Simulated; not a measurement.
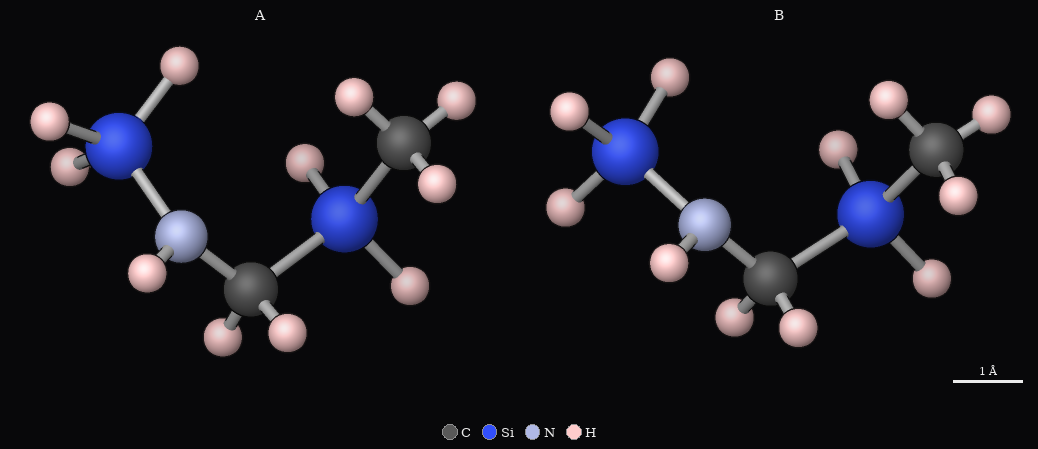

Two geometries of C$_{2}$H$_{11}$NSi$_{2}$, drawn at one scale. One is the start of a relaxation, the other its converged end. The picture is a ball-and-stick view, seen from a free direction.

Level of theory: RKS PBE0/def2-SVP. Set-up: no spin polarisation; force threshold 0.015 eV/Å; at most 40 steps.

> Which one is relaxed?

Structure A is the relaxed one. The run was meant to prepare an end point of a later path (torsion) calculation, from a guessed geometry; whether the relaxed structure still is that end point isn't judged here. After 15 accepted moves (16 points after the start) the energy has fallen by 56.5 kJ/mol. The largest force component goes from 3.3 to 0.0093 eV/Å. The line search rejected the trial step at point 11 of the run, counted from 0. The atom that moves furthest after the best rigid fit is an H atom (0.80 Å). Largest moves by element: H 0.80 Å, C 0.22 Å, Si 0.20 Å, N 0.20 Å. Some distances before and after: C–H 1.027 → 1.101 Å, H–N 1.078 → 1.015 Å, C–N 1.403 → 1.452 Å, C–H 1.058 → 1.106 Å. Bond angles that change, for instance: Si–N–H 104.4° → 114.2°, N–Si–H 105.4° → 115.1°, N–C–H 107.9° → 113.6°.

The PBE0/def2-SVP relaxation behind this (16 atoms in its input) needed 73 s of wall time on 2 threads of Arm Neoverse V2, with a peak memory of 0.33 GiB. Launch command: `dft run input.yaml --threads 2 --pin off --max-ram 3072MiB --backend cpu --events-out ev --progress --plain --runs-dir out`. The host was shared, and the program was a development build.
